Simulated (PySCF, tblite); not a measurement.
# C₄H₈O₃: Lewis adducts, NMR shifts

Wanted: Lewis adducts, NMR shifts for C₄H₈O₃ (`COCCC(=O)O`).

Programs: tblite 0.8.0 and PySCF 2.14.0, with routines of our own; each step states its level. All values are computed. Atoms count from 0.

## 1. The starting structure

15 atoms, charge 0, multiplicity 1; geometry from: start built from the parent or by distance geometry.

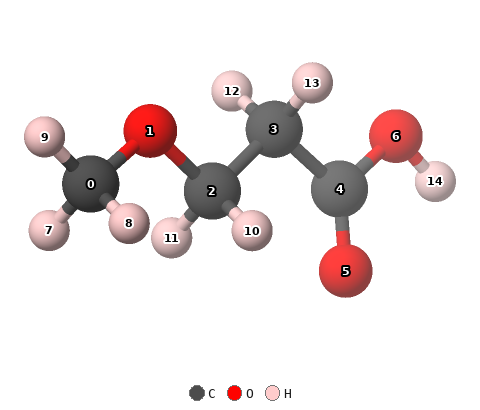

The starting geometry (carbon dark grey, oxygen red, hydrogen pink).

## 2. Geometry optimisation with GFN2-xTB

The job: settings as JSON, then the geometry in Å.

```
{"job": {"kind": "relax", "xc": "GFN2-xTB", "basis": "xTB"}, "charge": 0, "multiplicity": 1}
C     -2.669100    -0.222600     0.298800
O     -1.514400    -0.058400    -0.495900
C     -0.317500    -0.049300     0.352000
C      0.877100     0.134100    -0.569700
C      2.135200     0.148700     0.273500
O      2.229300     0.065200     1.465200
O      3.235000     0.300800    -0.519700
H     -2.651300    -1.150900     0.862900
H     -2.789000     0.617600     0.994000
H     -3.552600    -0.232000    -0.368000
H     -0.410100     0.790400     1.048400
H     -0.277400    -0.982900     0.918900
H      0.919000    -0.711000    -1.242300
H      0.804000     1.046900    -1.132100
H      3.972900     0.319400     0.127800
```

On the command line:

```
> OMP_NUM_THREADS=1 python redox_run.py task.json out
```

This one command runs all jobs of the session in turn.

Output:

```text
step      E/eV     max force
  0    -675.82365    1.879
  1    -675.91947    0.786
  2    -675.93026    0.853
  3    -675.94043    0.284
  4    -675.94777    0.254
  5    -675.95225    0.251
  6    -675.95491    0.132
  7    -675.95697    0.102
  8    -675.95800    0.079
  9    -675.95849    0.048
 10    -675.95876    0.039
 11    -675.95896    0.038
 12    -675.95912    0.035
 13    -675.95928    0.037
 14    -675.95946    0.040
 15    -675.95966    0.038
 16    -675.95984    0.038
 17    -675.95998    0.035
 18    -675.96011    0.030
 19    -675.96029    0.037
 20    -675.96052    0.053
 21    -675.96081    0.059
 22    -675.96110    0.048
 23    -675.96133    0.042
 24    -675.96150    0.034
 25    -675.96163    0.029
 26    -675.96172    0.026
 27    -675.96178    0.022
 28    -675.96184    0.024
 29    -675.96190    0.030
 30    -675.96196    0.024
 31    -675.96201    0.016
 32    -675.96205    0.013
 33    -675.96208    0.011
 34    -675.96209    0.008
```

Along the way: (not every step is listed)

```
step  energy from step 0 (eV)  largest force (eV/Å)
   0                   0.0000                1.8792
   1                  -0.0958                0.7863
   2                  -0.1066                0.8535
   3                  -0.1168                0.2836
   4                  -0.1241                0.2539
   5                  -0.1286                0.2508
   6                  -0.1313                0.1324
   7                  -0.1333                0.1022
   8                  -0.1343                0.0786
  10                  -0.1351                0.0387
  12                  -0.1355                0.0354
  14                  -0.1358                0.0403
  16                  -0.1362                0.0375
  18                  -0.1365                0.0300
  20                  -0.1369                0.0528
  22                  -0.1374                0.0482
  24                  -0.1378                0.0342
  26                  -0.1381                0.0263
  28                  -0.1382                0.0239
  29                  -0.1382                0.0300
  30                  -0.1383                0.0244
  31                  -0.1384                0.0163
  32                  -0.1384                0.0128
  33                  -0.1384                0.0114
  34                  -0.1384                0.0083
```

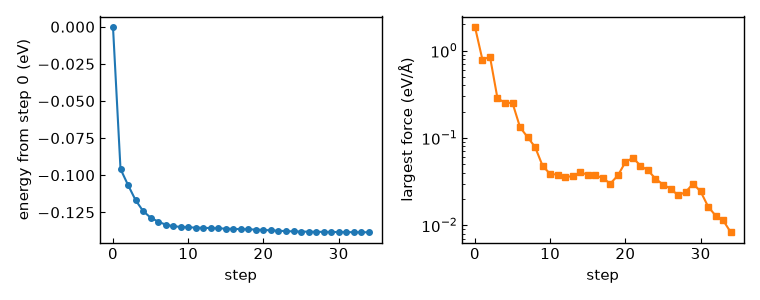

Energy and largest force along the relaxation.

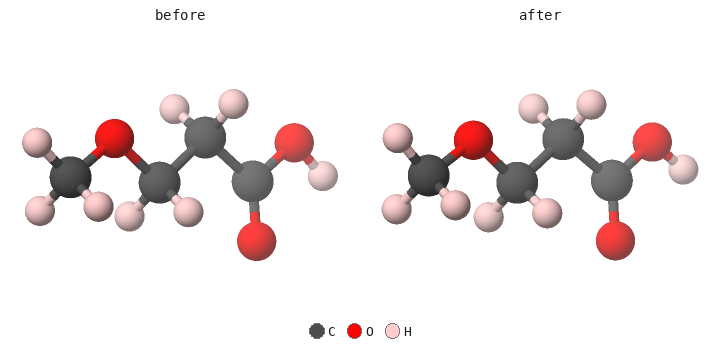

The geometry before (left) and after (right).

Distances of close pairs at the start and the end, largest changes first:

```
  bond  before (Å)  after (Å)  change (Å)
 O1–C2       1.467      1.409      -0.058
 C4–O6       1.365      1.339      -0.025
 C0–H9       1.107      1.088      -0.019
C3–H13       1.075      1.091      +0.017
O6–H14       0.982      0.971      -0.011
 C0–H7       1.086      1.097      +0.011
C3–H12       1.081      1.091      +0.011
 C3–C4       1.515      1.505      -0.010
```

The end geometry stands in the next job.

## 3. Harmonic vibrations with GFN2-xTB

The job: settings as JSON, then the geometry in Å.

```
{"job": {"kind": "ir", "xc": "GFN2-xTB", "basis": "xTB"}, "charge": 0, "multiplicity": 1}
C     -2.686899    -0.216543     0.281450
O     -1.496290    -0.071095    -0.447494
C     -0.350829    -0.044773     0.371981
C      0.872396     0.117361    -0.521847
C      2.148068     0.154687     0.275174
O      2.236562     0.065230     1.469323
O      3.218054     0.303696    -0.516386
H     -2.695765    -1.156302     0.847936
H     -2.828837     0.615723     0.982149
H     -3.497031    -0.221645    -0.444661
H     -0.406455     0.790030     1.087129
H     -0.269552    -0.976196     0.952693
H      0.925002    -0.707775    -1.234314
H      0.791736     1.037787    -1.102743
H      4.031012     0.325794     0.013336
```

Output:

```text
mode    cm-1     km/mol
  1      36.4      4.80
  2      58.0      0.04
  3     110.9      6.40
  4     122.9      4.98
  5     228.0      3.83
  6     296.3      0.62
  7     348.5      2.40
  8     498.2     14.83
  9     511.2     20.17
 10     613.2     42.15
 11     653.3    176.31
 12     805.2     23.93
 13     912.5      9.52
 14     994.9     22.95
 15    1027.1     20.48
 16    1085.8     43.36
 17    1114.4    320.97
 18    1128.6      0.39
 19    1130.6     30.32
 20    1158.9     12.60
 21    1177.4     44.08
 22    1210.5     16.27
 23    1244.3      2.06
 24    1288.0    119.29
 25    1358.2     60.84
 26    1407.3      0.29
 27    1432.4     25.54
 28    1468.2      5.81
 29    1489.9      4.38
 30    1498.2      0.12
 31    1797.0    469.58
 32    2854.0     55.94
 33    2887.7     38.54
 34    2894.5     55.71
 35    2918.4     56.54
 36    2981.6      6.20
 37    2997.1      7.51
 38    3031.2     19.49
 39    3443.3     32.67
ZPE 312.310  H(298)-E 336.755  G(298)-E 225.993 kJ/mol  S 371.50 J/(mol K)
```

Which atoms move in the most intense modes:

```
cm⁻¹  km/mol                                 atoms
 653   176.3            H14 64 %, O6 12 %, C4 11 %
1114   321.0             O1 20 %, O6 20 %, C4 13 %
1288   119.3  C4 23 %, C3 22 %, H13 11 %, H12 11 %
1358    60.8  H11 25 %, H10 25 %, C2 19 %, C3 12 %
1797   469.6                      C4 63 %, O5 35 %
2854    55.9                    H10 46 %, H11 45 %
2894    55.7                      H7 49 %, H8 43 %
2918    56.5                      H8 51 %, H7 45 %
```

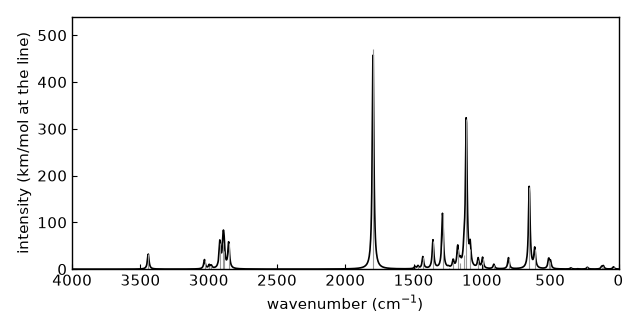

The infrared spectrum from these modes, unscaled. Lines are broadened to a width of 14 cm⁻¹ (Lorentzian).

## 4. Relaxing the molecule at PBE0-D3(BJ)/ma-def2-SVP

Settings changed since step 3:

```diff
@@ -1,2 +1,2 @@
-{"job": {"kind": "ir", "xc": "GFN2-xTB", "basis": "xTB"}, "charge": 0, "multiplicity": 1}
+{"job": {"xc": "PBE0", "basis": "ma-def2-SVP", "d3": "d3bj", "grid": 1, "kind": "geom"}, "charge": 0, "multiplicity": 1}
 C     -2.686899    -0.216543     0.281450
```

Output:

```text
step   0  E = -382.23381561  max force = 0.015341
step   1  E = -382.23478988  max force = 0.002452
step   2  E = -382.23481523  max force = 0.000245
step   3  E = -382.23483183  max force = 0.001081
step   4  E = -382.23485250  max force = 0.000434
step   5  E = -382.23480588  max force = 0.002470
step   6  E = -382.23488495  max force = 0.000495
step   7  E = -382.23488594  max force = 0.000141
optimisation converged
```

Wall time 2 min (1 thread of Arm Neoverse N1, shared host); peak memory 0.63 GiB.

Relaxation path: (the energy doesn't fall at every step)

```
step  energy from step 0 (eV)  largest force component (eV/Å)
   0                   0.0000                          0.7889
   1                  -0.0265                          0.1261
   2                  -0.0272                          0.0126
   3                  -0.0277                          0.0556
   4                  -0.0282                          0.0223
   5                  -0.0269                          0.1270
   6                  -0.0291                          0.0255
   7                  -0.0291                          0.0073
```

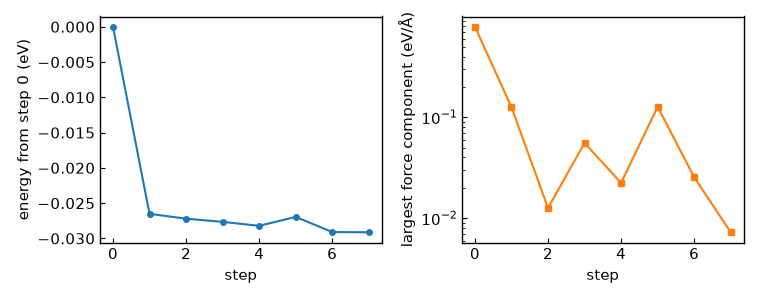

Energy and force, step by step.

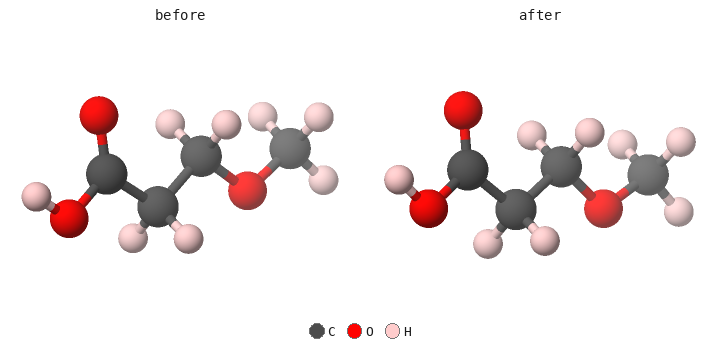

Before and after, at one scale.

Close pairs (by a distance rule), those that changed most:

```
  bond  before (Å)  after (Å)  change (Å)
 C2–C3       1.524      1.511      -0.012
C3–H12       1.091      1.102      +0.011
C3–H13       1.091      1.102      +0.011
 O1–C2       1.409      1.398      -0.011
 C0–H9       1.088      1.098      +0.011
 C0–H8       1.097      1.108      +0.010
 C0–H7       1.097      1.108      +0.010
 C0–O1       1.404      1.396      -0.008
```

The final coordinates are the input of the step that follows.

```
                         at the end point                value
  point group (found at 0.08 Å tolerance)                   Cs
rotational constants (GHz, main isotopes)  8.691, 1.117, 1.009
                        dipole moment (D)                 0.40
```

## 5. Harmonic vibrations (C4H8O3): PBE0-D3(BJ)/ma-def2-SVP

The job: settings as JSON, then the geometry in Å.

```
{"job": {"xc": "PBE0", "basis": "ma-def2-SVP", "d3": "d3bj", "grid": 2, "kind": "hessian"}, "charge": 0, "multiplicity": 1}
C     -2.665603    -0.256027    -0.076659
O     -1.395013    -0.061847    -0.621173
C     -0.373999    -0.060380     0.333979
C      0.936030     0.159564    -0.387093
C      2.115923     0.173786     0.538265
O      2.072570     0.013020     1.731886
O      3.265719     0.389169    -0.116991
H     -2.742402    -1.228650     0.447578
H     -2.930340     0.544471     0.641540
H     -3.390695    -0.242658    -0.901662
H     -0.535395     0.736772     1.086652
H     -0.348637    -1.018330     0.890235
H      1.096167    -0.625168    -1.144671
H      0.916134     1.109142    -0.946368
H      3.976507     0.381680     0.541491
```

Output:

```text
coarse grid: 12568 points
cycle   1  E = -381.9870185135  dE =  1.016e+00  |g| = 9.541e-01  |ddm| = 4.556e+00
cycle   2  E = -381.6385246551  dE =  3.485e-01  |g| = 1.663e+00  |ddm| = 3.115e+00
cycle   3  E = -382.1503698466  dE = -5.118e-01  |g| = 2.638e-01  |ddm| = 2.151e+00
cycle   4  E = -382.1627462375  dE = -1.238e-02  |g| = 8.629e-02  |ddm| = 3.591e-01
cycle   5  E = -382.1640386027  dE = -1.292e-03  |g| = 1.945e-02  |ddm| = 9.266e-02
cycle   6  E = -382.1641207298  dE = -8.213e-05  |g| = 4.866e-03  |ddm| = 2.552e-02
cycle   7  E = -382.1641252583  dE = -4.528e-06  |g| = 1.320e-03  |ddm| = 6.257e-03
final grid: 121432 points
cycle   8  E = -382.2348088265  dE = -2.284e-05  |g| = 1.334e-02  |ddm| = 7.600e-02
cycle   9  E = -382.2347588385  dE =  4.999e-05  |g| = 2.120e-02  |ddm| = 3.148e-02
cycle  10  E = -382.2348418593  dE = -8.302e-05  |g| = 2.514e-03  |ddm| = 2.104e-02
cycle  11  E = -382.2348431069  dE = -1.248e-06  |g| = 4.033e-04  |ddm| = 2.687e-03
cycle  12  E = -382.2348431370  dE = -3.011e-08  |g| = 1.264e-04  |ddm| = 6.071e-04
cycle  13  E = -382.2348431405  dE = -3.569e-09  |g| = 1.939e-05  |ddm| = 1.762e-04
cycle  14  E = -382.2348431406  dE = -6.878e-11  |g| = 8.975e-06  |ddm| = 3.858e-05
converged SCF energy = -382.2348431406

mode    cm-1
  1      46.4
  2      81.0
  3     126.2
  4     134.1
  5     229.9
  6     314.2
  7     360.9
  8     523.6
  9     529.2
 10     647.9
 11     664.3
 12     814.2
 13     918.3
 14    1025.9
 15    1080.2
 16    1108.3
 17    1174.3
 18    1178.2
 19    1205.0
 20    1217.6
 21    1252.2
 22    1281.2
 23    1293.0
 24    1393.0
 25    1432.3
 26    1451.3
 27    1461.1
 28    1469.8
 29    1485.1
 30    1503.3
 31    1869.8
 32    2994.5
 33    3007.7
 34    3050.4
 35    3066.3
 36    3083.1
 37    3135.5
 38    3164.8
 39    3812.0
ZPE 326.497  H(298)-E 350.251  G(298)-E 240.964 kJ/mol  S 366.55 J/(mol K)
```

It took 16 min on 1 thread of Arm Neoverse N1, shared host; peak memory 2.4 GiB.

Zero-point energy 326.50 kJ/mol (xTB gave 312.31).

## 6. Single point (C₄H₈O₃): wB97X-D3(BJ)/ma-def2-SVP

Geometry: PBE0-D3(BJ)/ma-def2-SVP.

Settings changed since step 5:

```diff
@@ -1,2 +1,2 @@
-{"job": {"xc": "PBE0", "basis": "ma-def2-SVP", "d3": "d3bj", "grid": 2, "kind": "hessian"}, "charge": 0, "multiplicity": 1}
+{"job": {"kind": "sp", "xc": "wB97X", "basis": "ma-def2-SVP", "d3": "d3bj", "grid": 2}, "charge": 0, "multiplicity": 1}
 C     -2.665603    -0.256027    -0.076659
```

Output:

```text
coarse grid: 12568 points
cycle   1  E = -382.4908548986  dE =  1.250e+00  |g| = 1.008e+00  |ddm| = 4.395e+00
cycle   2  E = -382.4349970463  dE =  5.586e-02  |g| = 1.221e+00  |ddm| = 2.450e+00
cycle   3  E = -382.6940841548  dE = -2.591e-01  |g| = 1.244e-01  |ddm| = 1.319e+00
cycle   4  E = -382.6963848000  dE = -2.301e-03  |g| = 6.677e-02  |ddm| = 1.918e-01
cycle   5  E = -382.6972159986  dE = -8.312e-04  |g| = 1.033e-02  |ddm| = 7.955e-02
cycle   6  E = -382.6972464303  dE = -3.043e-05  |g| = 3.455e-03  |ddm| = 2.202e-02
cycle   7  E = -382.6972501132  dE = -3.683e-06  |g| = 1.177e-03  |ddm| = 8.003e-03
final grid: 121432 points
cycle   8  E = -382.7728400309  dE = -2.957e-05  |g| = 8.513e-03  |ddm| = 4.626e-02
cycle   9  E = -382.7728375494  dE =  2.481e-06  |g| = 9.638e-03  |ddm| = 1.476e-02
cycle  10  E = -382.7728534270  dE = -1.588e-05  |g| = 5.846e-04  |ddm| = 8.259e-03
cycle  11  E = -382.7728534814  dE = -5.446e-08  |g| = 3.517e-04  |ddm| = 8.105e-04
cycle  12  E = -382.7728535053  dE = -2.388e-08  |g| = 8.330e-05  |ddm| = 5.307e-04
cycle  13  E = -382.7728535072  dE = -1.879e-09  |g| = 1.764e-05  |ddm| = 1.319e-04
converged SCF energy = -382.7728535072
```

Wall time 13 s (1 thread of Arm Neoverse N1, shared host); peak memory 0.87 GiB.

(Part 1 of 4 ends here.)
